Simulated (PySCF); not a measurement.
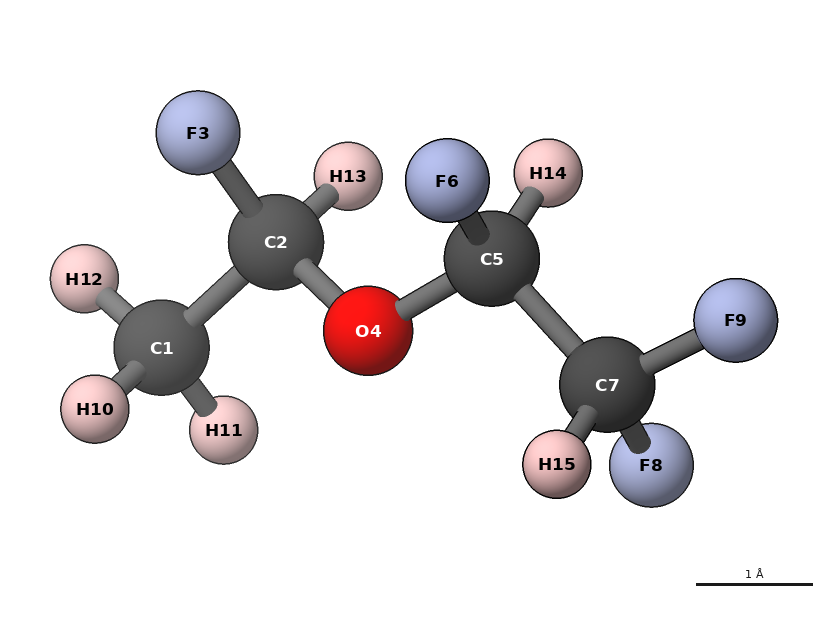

Orthographic view with a scale bar. Geometry: an end point of a reaction path computed with GFN2-xTB.

Give an XYZ file in the frame of the picture: x to the right, y up, z towards the viewer, origin at the mean of the atomic positions.

```xyz
15
C4H6F4O
C   -1.94  -0.36  -1.36
C   -0.95   0.56  -0.67
F   -1.63   1.50   0.06
O   -0.16  -0.21   0.18
C    0.91   0.41   0.77
F    0.53   1.09   1.90
C    1.91  -0.68   1.20
F    2.29  -1.38   0.11
F    3.02  -0.12   1.71
H   -2.52  -0.89  -0.61
H   -1.41  -1.07  -1.98
H   -2.61   0.24  -1.98
H   -0.33   1.12  -1.38
H    1.40   1.15   0.11
H    1.48  -1.37   1.93
```

Timing: the PBE0/pcSseg-1 NMR shielding run behind this (15 atoms in its input) needed 24 s (wall time) on one thread of Intel Xeon Platinum 8488C, with a peak memory of 0.82 GiB. The host was shared with other jobs.
